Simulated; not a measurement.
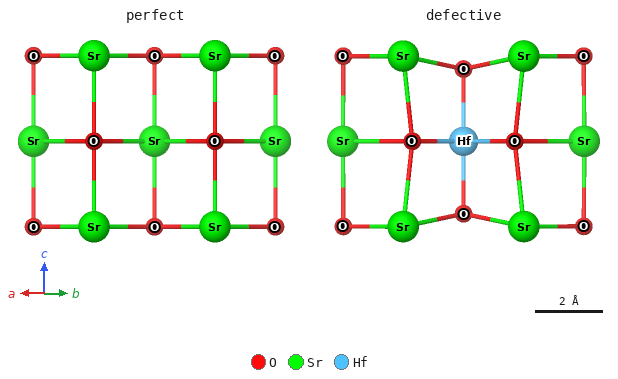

Left: perfect SrO. Right: the same region with one point defect, after relaxing the atoms in a supercell of 64 sites. A ball-and-stick model of the atoms within 4.6 Å of one point, in a slice 5.0 Å thick across the line of sight, seen along [110].

The calculation used DFT, PBEsol, PAW, plane waves. (plane-wave cutoff 420 eV; k-point mesh 1 × 1 × 1; mesh shifted by (0.25, 0.25, 0.25); collinear spin) Fermi-Dirac smearing of 0.01 eV. A uniform background neutralises the charged cell. The axes drawn are those of the host's conventional cell.

Which defect is it?

Answer. A strontium atom is replaced by hafnium.

The charge state of the cell is +1.

What does the relaxation do around it?

Answer. In the host the Sr atom has 6 O at 2.56 Å; the Hf atom ends with 6 O at 2.16 to 2.17 Å. Of the host's atoms, an oxygen atom moves furthest from its site, by 0.40 Å. The cell's net moment is 1.00 μB.

Limits of the set-up: the cell is charged, on a uniform background, and energies carry no finite-size correction.

The PBEsol relaxation behind this (64 atoms in its input) took 9.9 s of wall time on one NVIDIA GB200 GPU, with 8 threads of Arm Neoverse V2. Command: `dft run in.yaml --threads 8 --pin off --max-ram 118750MiB --runs-dir r --events-out ev --progress --plain --backend cuda --devices 0, --max-vram 170GiB`. The machine was shared, and the program was a development build.
